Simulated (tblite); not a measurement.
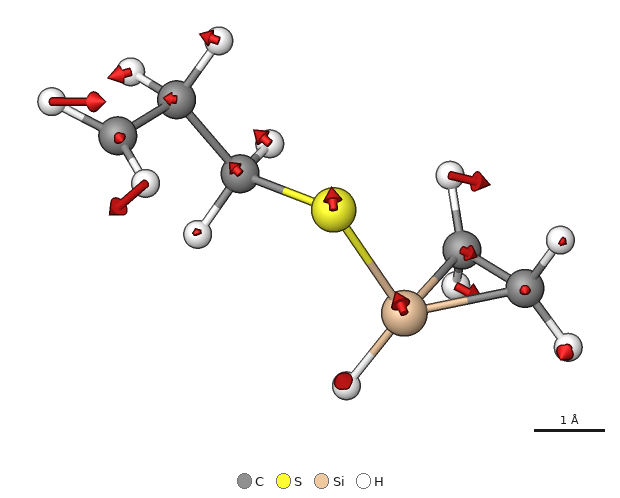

This is a relaxation of C₅H₁₁SSi (multiplicity 2). The starting structure is drawn; red arrows show the displacements, at their true length. The two geometries are superimposed by the best rigid fit.

The picture is a ball-and-stick view, seen from a free direction.

The calculation used GFN2-xTB geometry optimisation, gas phase (tblite). 

> Which element moves most?

Hydrogen: up to 1.11 Å, against 0.40 Å for silicon.

> What happened in the run?

The energy falls by 0.498 eV in 134 geometry steps. The atom that moves furthest after the best rigid fit is an H atom (1.11 Å). Largest moves by element: H 1.11 Å, Si 0.40 Å, S 0.36 Å, C 0.29 Å. Near-neighbour distances that change, for instance: C–Si 1.816 → 1.875 Å, C–C 1.484 → 1.539 Å, H–Si 1.489 → 1.450 Å, C–S 1.804 → 1.838 Å. Among the angles between lasting bonds that change: C–Si–H 103.9° → 120.3°, S–Si–C 105.9° → 120.0°, Si–C–H 114.5° → 121.0°. Among other motions, torsion angles change about C–C by about 70°.

The GFN2-xTB geometry optimisation behind this (18 atoms in its input) took 1.1 s of wall time on one thread of Arm Neoverse V1, with a peak memory of 0.18 GiB. The host was shared with other jobs, which can slow a run.
